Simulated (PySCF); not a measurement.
# C₃H₈AsB: a tour of settings, part 2 of 2

PySCF 2.14.0. Atoms count from 0.

### Step 5. Spin-spin couplings: B3LYP/def2-TZVP

Job settings and geometry (Å):

```
{"job": {"kind": "j", "xc": "B3LYP", "basis": "def2-TZVP", "scf": {"conv": 1e-15, "max_cycle": 78}}, "charge": 0, "multiplicity": 1}
B      2.733989     0.136890     0.473916
As     1.247385     0.257956    -0.821897
C     -0.153669    -0.718716     0.260615
C     -1.514769    -0.341582    -0.188365
C     -2.351985     0.405083     0.512205
H      3.492565     1.017215     0.614401
H      2.943798    -0.863433     1.048398
H      0.808743     1.643392    -0.428631
H      0.027901    -1.784882     0.093608
H     -0.018172    -0.501104     1.321357
H     -1.797425    -0.694477    -1.174077
H     -2.096056     0.771711     1.493709
H     -3.326694     0.672434     0.141258
```

With the program's defaults for keys left out, this is: B3LYP/def2-TZVP indirect spin-spin coupling, non-relativistic, gas phase.

What it wrote:

```text
final grid: 100888 points
cycle   1  E = -2379.8571681573  dE = -4.632e-01  |g| = 5.528e-01  |ddm| = 2.767e+00
cycle   2  E = -2379.8383001591  dE =  1.887e-02  |g| = 6.087e-01  |ddm| = 7.374e-01
cycle   3  E = -2379.9047188314  dE = -6.642e-02  |g| = 7.867e-02  |ddm| = 4.512e-01
cycle   4  E = -2379.9065203560  dE = -1.802e-03  |g| = 2.495e-02  |ddm| = 1.024e-01
cycle   5  E = -2379.9066771172  dE = -1.568e-04  |g| = 9.786e-03  |ddm| = 2.246e-02
cycle   6  E = -2379.9067012153  dE = -2.410e-05  |g| = 2.888e-03  |ddm| = 9.374e-03
cycle   7  E = -2379.9067033896  dE = -2.174e-06  |g| = 8.379e-04  |ddm| = 2.566e-03
cycle   8  E = -2379.9067035555  dE = -1.660e-07  |g| = 1.562e-04  |ddm| = 5.899e-04
cycle   9  E = -2379.9067035619  dE = -6.384e-09  |g| = 5.091e-05  |ddm| = 1.817e-04
cycle  10  E = -2379.9067035625  dE = -5.639e-10  |g| = 9.975e-06  |ddm| = 5.063e-05
cycle  11  E = -2379.9067035625  dE = -2.501e-11  |g| = 3.743e-06  |ddm| = 1.294e-05
cycle  12  E = -2379.9067035625  dE = -7.276e-12  |g| = 1.423e-06  |ddm| = 5.454e-06
cycle  13  E = -2379.9067035625  dE =  2.728e-12  |g| = 4.578e-07  |ddm| = 1.674e-06
cycle  14  E = -2379.9067035625  dE = -3.183e-12  |g| = 1.610e-07  |ddm| = 5.778e-07
cycle  15  E = -2379.9067035625  dE =  9.095e-13  |g| = 4.506e-08  |ddm| = 1.522e-07
cycle  16  E = -2379.9067035625  dE =  2.728e-12  |g| = 3.348e-08  |ddm| = 3.376e-08
cycle  17  E = -2379.9067035625  dE =  2.728e-12  |g| = 1.302e-08  |ddm| = 3.495e-08
cycle  18  E = -2379.9067035625  dE = -8.185e-12  |g| = 6.178e-09  |ddm| = 5.919e-09
cycle  19  E = -2379.9067035625  dE = -9.095e-13  |g| = 1.035e-08  |ddm| = 7.878e-09
cycle  20  E = -2379.9067035625  dE =  2.728e-12  |g| = 7.487e-09  |ddm| = 3.747e-09
cycle  21  E = -2379.9067035625  dE =  1.819e-12  |g| = 7.580e-09  |ddm| = 5.932e-09
cycle  22  E = -2379.9067035625  dE = -1.819e-12  |g| = 5.745e-09  |ddm| = 3.379e-09
cycle  23  E = -2379.9067035625  dE =  4.547e-13  |g| = 6.693e-09  |ddm| = 5.335e-09
cycle  24  E = -2379.9067035625  dE =  4.547e-12  |g| = 5.766e-09  |ddm| = 8.113e-09
cycle  25  E = -2379.9067035625  dE = -2.274e-12  |g| = 7.244e-09  |ddm| = 3.786e-09
cycle  26  E = -2379.9067035625  dE =  1.819e-12  |g| = 5.037e-09  |ddm| = 2.189e-09
cycle  27  E = -2379.9067035625  dE =  9.095e-13  |g| = 3.463e-09  |ddm| = 1.368e-09
cycle  28  E = -2379.9067035625  dE = -1.819e-12  |g| = 9.681e-10  |ddm| = 2.189e-09
cycle  29  E = -2379.9067035625  dE =  2.728e-12  |g| = 1.404e-09  |ddm| = 1.383e-09
cycle  30  E = -2379.9067035625  dE = -3.638e-12  |g| = 2.385e-09  |ddm| = 1.309e-09
cycle  31  E = -2379.9067035625  dE =  3.183e-12  |g| = 2.796e-09  |ddm| = 7.356e-10
cycle  32  E = -2379.9067035625  dE = -3.183e-12  |g| = 3.187e-09  |ddm| = 8.153e-10
cycle  33  E = -2379.9067035625  dE =  4.547e-13  |g| = 1.497e-09  |ddm| = 1.496e-09
cycle  34  E = -2379.9067035625  dE =  4.547e-13  |g| = 5.151e-10  |ddm| = 1.337e-09
cycle  35  E = -2379.9067035625  dE =  9.095e-13  |g| = 1.369e-09  |ddm| = 7.983e-10
cycle  36  E = -2379.9067035625  dE = -3.183e-12  |g| = 1.791e-09  |ddm| = 3.844e-10
cycle  37  E = -2379.9067035625  dE =  4.093e-12  |g| = 1.531e-09  |ddm| = 2.153e-10
cycle  38  E = -2379.9067035625  dE = -9.095e-13  |g| = 9.825e-10  |ddm| = 4.421e-10
cycle  39  E = -2379.9067035625  dE =  6.366e-12  |g| = 3.829e-10  |ddm| = 5.545e-10
cycle  40  E = -2379.9067035625  dE = -9.095e-12  |g| = 5.137e-10  |ddm| = 5.172e-10
cycle  41  E = -2379.9067035625  dE =  5.002e-12  |g| = 1.054e-09  |ddm| = 4.835e-10
cycle  42  E = -2379.9067035625  dE = -9.095e-13  |g| = 1.048e-09  |ddm| = 1.536e-10
cycle  43  E = -2379.9067035625  dE = -4.547e-13  |g| = 7.332e-10  |ddm| = 2.350e-10
cycle  44  E = -2379.9067035625  dE = -9.095e-13  |g| = 3.033e-10  |ddm| = 3.432e-10
cycle  45  E = -2379.9067035625  dE = -6.821e-12  |g| = 2.816e-10  |ddm| = 3.410e-10
cycle  46  E = -2379.9067035625  dE =  9.550e-12  |g| = 5.279e-10  |ddm| = 2.278e-10
cycle  47  E = -2379.9067035625  dE =  1.819e-12  |g| = 5.992e-10  |ddm| = 1.044e-10
cycle  48  E = -2379.9067035625  dE =  2.728e-12  |g| = 4.939e-10  |ddm| = 8.595e-11
cycle  49  E = -2379.9067035625  dE = -5.912e-12  |g| = 2.875e-10  |ddm| = 1.557e-10
cycle  50  E = -2379.9067035625  dE =  2.274e-12  |g| = 1.335e-10  |ddm| = 2.190e-10
cycle  51  E = -2379.9067035625  dE = -4.547e-12  |g| = 2.889e-10  |ddm| = 1.728e-10
cycle  52  E = -2379.9067035625  dE =  2.728e-12  |g| = 3.726e-10  |ddm| = 8.674e-11
cycle  53  E = -2379.9067035625  dE = -2.728e-12  |g| = 3.314e-10  |ddm| = 3.986e-11
cycle  54  E = -2379.9067035625  dE = -2.274e-12  |g| = 2.001e-10  |ddm| = 9.392e-11
cycle  55  E = -2379.9067035625  dE =  2.274e-12  |g| = 7.535e-11  |ddm| = 1.175e-10
cycle  56  E = -2379.9067035625  dE =  3.638e-12  |g| = 1.422e-10  |ddm| = 1.041e-10
cycle  57  E = -2379.9067035625  dE =  2.728e-12  |g| = 2.131e-10  |ddm| = 6.691e-11
cycle  58  E = -2379.9067035625  dE =  0.000e+00  |g| = 2.181e-10  |ddm| = 2.712e-11
converged SCF energy = -2379.9067035625

Indirect spin-spin couplings (Hz)
  i      j    bonds     total        FC       PSO       DSO        SD
  0 B    2 C    2      0.074     0.365    -0.177    -0.016    -0.098
  0 B    3 C    3      4.252     4.270     0.104    -0.117    -0.004
  0 B    5 H    1    134.476   135.252    -1.933     0.755     0.402
  0 B    6 H    1    132.855   133.660    -1.965     0.784     0.377
  0 B    7 H    2     -2.787    -2.113    -0.398    -0.298     0.023
  0 B    8 H    3     -0.575    -0.225    -0.187    -0.124    -0.038
  0 B    9 H    3      3.668     3.532    -0.152     0.303    -0.015
  0 B   10 H    4     -0.451    -0.125     0.225    -0.572     0.019
  0 B   11 H    5     -0.153    -0.144     0.061    -0.106     0.037
  0 B   12 H    5     -0.229    -0.055     0.195    -0.351    -0.018
  2 C    3 C    1     42.715    44.349    -1.905     0.271         -
  2 C    4 C    2      1.436     1.650    -0.200    -0.014         -
  2 C    5 H    3      4.589     4.839     0.087    -0.337         -
  2 C    6 H    3      3.849     3.769    -0.061     0.141         -
  2 C    7 H    2      2.174     2.106     0.188    -0.119         -
  2 C    8 H    1    136.342   134.025     1.148     1.169         -
  2 C    9 H    1    139.635   137.431     1.019     1.185         -
  2 C   10 H    2      6.365     6.488    -0.061    -0.062         -
  2 C   11 H    3      9.063     9.057    -0.114     0.120         -
  2 C   12 H    3     13.815    13.907     0.312    -0.403         -
  3 C    4 C    1     76.855    85.685    -8.984     0.154         -
  3 C    5 H    4      0.974     1.137     0.144    -0.307         -
  3 C    6 H    4     -0.219    -0.130     0.121    -0.211         -
  3 C    7 H    3      0.735     0.588    -0.043     0.191         -
  3 C    8 H    2     -6.045    -5.980    -0.071     0.006         -
  3 C    9 H    2     -3.045    -2.775    -0.250    -0.020         -
  3 C   10 H    1    153.130   151.784     0.387     0.959         -
  3 C   11 H    2     -1.478     0.340    -1.361    -0.457         -
  3 C   12 H    2      0.247     1.976    -1.235    -0.494         -
  4 C    5 H    5      0.248     0.341     0.093    -0.187         -
  4 C    8 H    3      7.302     7.410     0.282    -0.390         -
  4 C    9 H    3      6.839     7.073    -0.320     0.085         -
  4 C   10 H    2      1.982     3.595    -1.120    -0.492         -
  4 C   11 H    1    153.213   151.877     0.683     0.652         -
  4 C   12 H    1    157.208   155.921     0.687     0.600         -
  5 H    6 H    2     -1.071    -0.833     1.291    -1.528         -
  5 H    7 H    3      3.891     3.584    -0.031     0.338         -
  5 H    8 H    4     -1.286    -0.564     0.669    -1.391         -
  5 H    9 H    4     -0.345    -0.156     0.233    -0.423         -
  5 H   10 H    5     -0.683     0.029     0.667    -1.378         -
  5 H   11 H    6     -0.304    -0.132     0.177    -0.350         -
  5 H   12 H    6     -0.375    -0.051     0.507    -0.830         -
  6 H    7 H    3      4.780     6.296     0.847    -2.363         -
  6 H    8 H    4      0.228    -0.128    -0.371     0.727         -
  6 H    9 H    4      0.391    -0.127    -0.532     1.050         -
  6 H   10 H    5     -0.372     0.078     0.607    -1.057         -
  6 H   12 H    6     -0.202     0.088     0.578    -0.868         -
  7 H    8 H    3      8.581    10.567     1.510    -3.496         -
  7 H    9 H    3      2.007     1.770    -0.016     0.253         -
  7 H   10 H    4     -0.198    -0.023     0.440    -0.615         -
  7 H   11 H    5      0.782     0.081    -0.315     1.017         -
  7 H   12 H    5      0.370     0.081     0.352    -0.063         -
  8 H    9 H    2     -8.840    -9.586     2.173    -1.427         -
  8 H   10 H    3      5.188     4.723     0.358     0.107         -
  8 H   11 H    4     -1.989    -1.883     1.094    -1.201         -
  8 H   12 H    4     -1.432    -1.197     1.317    -1.553         -
  9 H   10 H    3     10.956    11.385     2.128    -2.557         -
  9 H   11 H    4      0.177    -0.442    -1.226     1.845         -
  9 H   12 H    4     -0.521    -0.242     1.227    -1.506         -
 10 H   11 H    3     14.877    15.891     2.150    -3.165         -
 10 H   12 H    3      9.005     9.177     0.361    -0.533         -
 11 H   12 H    2      1.300     1.561     3.179    -3.440         -
```

Run time: 2.1 min. Hardware: 1 thread of Arm Neoverse V1, shared host; peak memory 0.84 GiB.

Despite a needlessly tight threshold, the SCF converged in 58 cycles.

The basis is not made for couplings: without tight functions at the nuclei these values are rough.

Couplings of 1 Hz or more, nine at most for each number of bonds, with means over like pairs (isotopes 11B, 13C, 1H):

```
   pair  bonds  J (Hz)  Fermi contact (Hz)  dihedral (°)
 C4–H12      1   157.2               155.9             –
 C4–H11      1   153.2               151.9             –
 C3–H10      1   153.1               151.8             –
  C2–H8      1   138.0               135.7             –
  B0–H5      1   133.7               134.5             –
  C3–C4      1    76.9                85.7             –
  C2–C3      1    42.7                44.3             –
  H8–H9      2    -8.8                -9.6             –
 C2–H10      2     6.4                 6.5             –
  C3–H8      2    -4.5                -4.4             –
  B0–H7      2    -2.8                -2.1             –
  C2–H7      2     2.2                 2.1             –
 C4–H10      2     2.0                 3.6             –
 C3–H11      2    -1.5                 0.3             –
  C2–C4      2     1.4                 1.6             –
H11–H12      2     1.3                 1.6             –
H10–H11      3    14.9                15.9          -180
 C2–H12      3    13.8                13.9           179
 C2–H11      3     9.1                 9.1            -2
H10–H12      3     9.0                 9.2             1
 H8–H10      3     8.1                 8.1             –
  C4–H8      3     7.1                 7.2             –
  H7–H8      3     5.3                 6.2             –
  H5–H7      3     4.3                 4.9             –
  B0–C3      3     4.3                 4.3           157
```

The spin-dipole term was solved for some atoms only; pairs without it lack that part.

The response was solved for the nuclei of B, C, H alone, so couplings that need other nuclei can be missing.

Quadrupole couplings from the field gradients of the same density:

```
atom  isotope  eQq/h (MHz)     η
 As1     75As       -177.3  0.67
  B0      11B        5.702  0.15
```

Joined with the shifts from before (PBE0/pcSseg-1, unscaled), the couplings predict the line list below for 400 MHz. Couplings to quadrupolar nuclei are left out.

1H NMR δ 10.03 (br, 2H), 6.36 (ddt, J = 14.9, 9.0, 8.1 Hz, 1H), 5.30 (dd, J = 14.9, 1.3 Hz, 1H), 5.23 (dq, J = 9.0, 1.1 Hz, 1H), 3.86 (m, 1H), 2.99 (ddd, J = 8.1, 5.3, 1.0 Hz, 2H). The letters are first-order; like nuclei with unlike couplings give more lines.

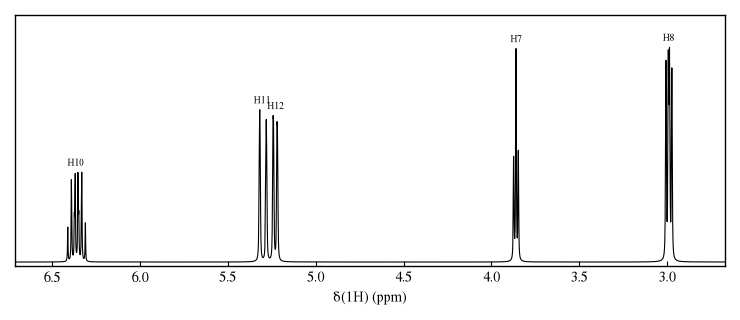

Simulated proton spectrum at 400 MHz, by exact diagonalisation of each spin system; lines 1.2 Hz wide, exchangeable protons uncoupled, protons on B, Al or Ga left out.

### Step 6. Side by side: NMR shifts

Shifts (ppm) of some atoms, chosen among heavy atoms and hydrogens apart, means over like atoms, with basis size and wall time:

```
           run     C3     C4    C2     H5   H10   H11    H7  functions  time
 PBE0/pcSseg-1  145.7  121.4  29.8  10.03  6.36  5.30  3.86        149  20 s
PBE0/def2-TZVP  145.7  118.8  30.5  10.14  6.56  5.22  4.02        220  37 s
```

### Step 7. Results

The summary covers parts 1 to 2.

| quantity | value |
| --- | --- |
| 13C shifts against TMS (PBE0/pcSseg-1) | 145.7, 121.4, 29.8 ppm |
| 1H shifts against TMS (PBE0/pcSseg-1, means over atoms taken as alike) | 10.03, 6.36, 5.30, 5.23, 3.86, 2.99 ppm |
| 11B shifts against BF3·OEt2 (PBE0/pcSseg-1) | 106.4 ppm |
| 75As shifts against AsH3 (PBE0/pcSseg-1) | 505 ppm |
| lowest singlet (PBE0/def2-SVPD) | 4.17 eV (297 nm), f = 0.046 |
| brightest single state of those computed | state 2, 4.46 eV, f = 0.080 |
| lowest triplet | 3.14 eV |
| largest coupling of the table (B3LYP/def2-TZVP) | 1J(C,H) C4–H12, 157.2 Hz |
| range of the shift of C4 | 118.8 to 121.4 ppm |

Single values in the summary come from the first run of each kind that ended normally (PBE0/pcSseg-1; PBE0/def2-SVPD; B3LYP/def2-TZVP), which need not be the best level. The most deshielded carbon is C3 (alkene CH), at 145.7 ppm: an sp2 carbon of a C=C bond. At PBE0/pcSseg-1: The largest span, 450 ppm, is at As1, where the paramagnetic term is -1394 ppm. The lowest singlet, at 4.17 eV, is HOMO→LUMO 0.57, HOMO−1→LUMO 0.37 and is weak; of the 6 states computed, the strongest absorption comes from state 2 at 4.46 eV. The lowest triplet lies 1.03 eV below the lowest singlet (triplets in Tamm-Dancoff, singlets in full TDDFT). Of the pairs tabulated at B3LYP/def2-TZVP, C4–H12 couples most strongly (157.2 Hz; Fermi contact 155.9 Hz). Couplings across rotatable bonds belong to this one conformer; where others are populated, the observed values are averages. Among the atoms with a shift in every run: In ppm, C4 moves most: its shift spreads over 2.6 ppm, from 118.8 (PBE0/def2-TZVP) to 121.4 (PBE0/pcSseg-1). Spin-orbit coupling is left out, which matters for shieldings and couplings at and beside the heavy atoms. Couplings from bases without tight functions are rough.
